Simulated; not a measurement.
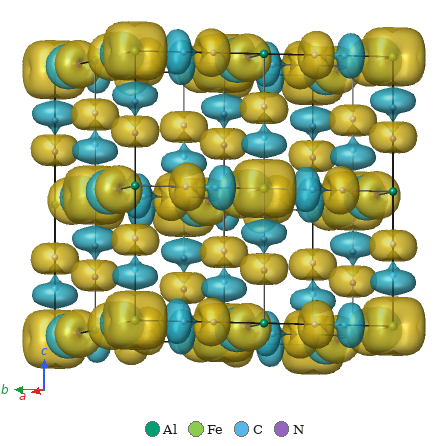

Figure 1: AlFeC₆N₆. Isosurfaces of the spin density (up minus down) at +0.005 (yellow) and −0.005 e/Å³ (cyan), seen at an oblique angle. Sticks mark near contacts.

Space group Fm-3m; a structure generated by program, which may or may not match a known phase; spin-polarised.

The calculation used DFT PBE, scalar-relativistic, plane waves, PAW.

Core electrons are frozen (PAW), and the valence fields are smoothed inside the atomic spheres.

**Where is the spin, and how is it ordered?**

The largest spin moments sit on Fe: +0.8 μB (×4) in one cell of 56 atoms: parallel main moments, as they must be, since the calculation's own cell holds one magnetic site. The cell of the calculation (14 atoms) carries 1.0 μB of net spin moment.

Run time: the PBE cell relaxation behind this (14 atoms in its input) took 63 s (wall time) on one thread of AMD EPYC 9R45 (Zen 5), with a peak memory of 0.98 GiB. The host was shared with other jobs. The program was a development build.
